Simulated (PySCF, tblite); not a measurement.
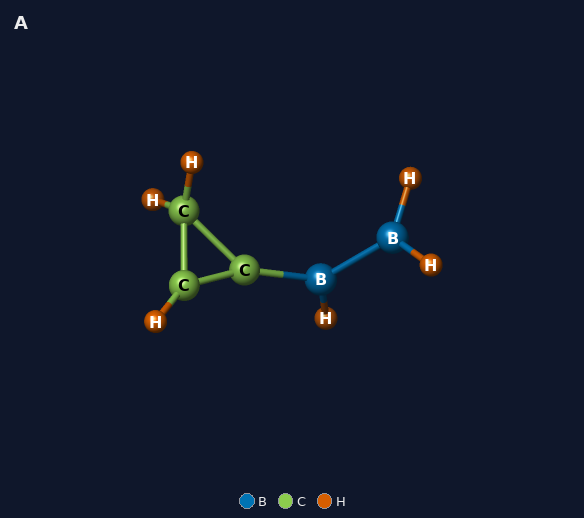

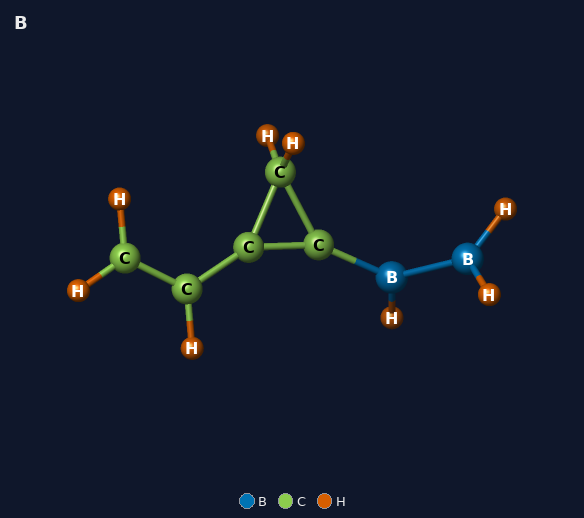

Two related species, optimised with GFN2-xTB; properties computed with PySCF 2.14.0. Both: charge 0, singlet.

Question. What are A and B?

Answer. A is C3H6B2 (BBC1=CC1), B is C5H8B2 (BBC1=C(C=C)C1).

Compare them. With ωB97X-D/def2-SVPD: dipole moment (D), HOMO–LUMO gap (eV), HOMO energy (Kohn–Sham orbital) (eV), lowest vertical singlet excitation (eV), mean static polarisability (bohr³).

```
                               quantity      A      B
                      dipole moment (D)   0.31   0.97
                     HOMO–LUMO gap (eV)   8.85   7.87
   HOMO energy (Kohn–Sham orbital) (eV)  −8.73  −8.20
lowest vertical singlet excitation (eV)   4.26   3.88
     mean static polarisability (bohr³)   63.3   98.2
```

Each is one conformer, and GFN2-xTB frequency runs at these geometries show minima.

The geometry is semi-empirical. Around B such bond lengths and angles can be off by a tenth of an ångström or more and by several degrees, and values that hang on the shape move with them.

Wall times with 11 to 15 atoms in the input: TDDFT wB97X-D/def2-SVPD in PySCF (2 runs), 30 to 73 s each. They ran on one thread of Arm Neoverse N1. The times give a sense of scale. The hosts were shared with other jobs.
